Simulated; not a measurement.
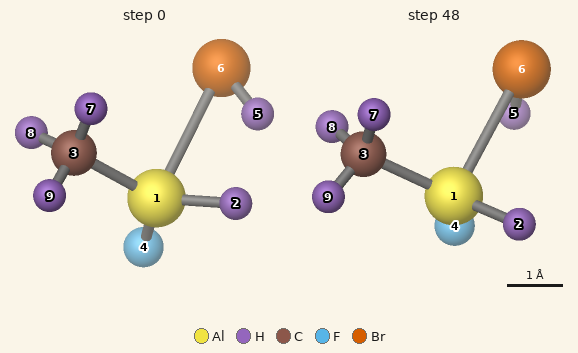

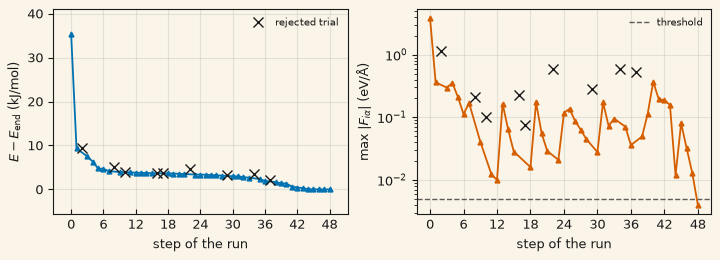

First and last geometry of a relaxation of CH5AlBrF (started from a transition state, displaced along its imaginary mode), with the history of the run. A ball-and-stick model, seen at a tilt.

Theory: RKS PBE0-D4/def2-TZVP. Settings: force threshold 0.005 eV/Å; at most 200 steps.

Read the history and describe the run.

It converged. The energy falls by 35.4 kJ/mol in 39 accepted moves (48 points after the start). Largest force component: 3.9 eV/Å at the start, 0.004 eV/Å at the end. The line search rejected the trial steps at points 2, 8, 10, 16, 17, 22, 29, 34 and more of the run, counted from 0. The largest move after the best rigid fit is that of H5, 1.55 Å. By element the largest moves are H 1.55 Å, F 0.57 Å, Br 0.54 Å, Al 0.31 Å, C 0.05 Å. Among the contacts that change: Al1–Br6 2.955 → 2.834 Å, H5–Br6 1.315 → 1.428 Å, Al1–H2 1.551 → 1.582 Å, Al1–F4 1.664 → 1.675 Å. Bond angles that change, for instance: Al1–Br6–H5 55.5° → 78.7°, H2–Al1–Br6 80.3° → 98.5°, F4–Al1–Br6 97.2° → 84.6°. Among other motions, groups turn about Al1–Br6 by about 110°.

Time and hardware: the PBE0-D4/def2-TZVP run behind this (9 atoms in its input) took 2.5 min of wall time on 4 threads of Arm Neoverse V2. Launch command: `dft run in.yaml --threads 4 --pin off --events-out ev --progress --plain --max-ram 9574MiB`. The host was shared, so the time is rough. The program was a development build.
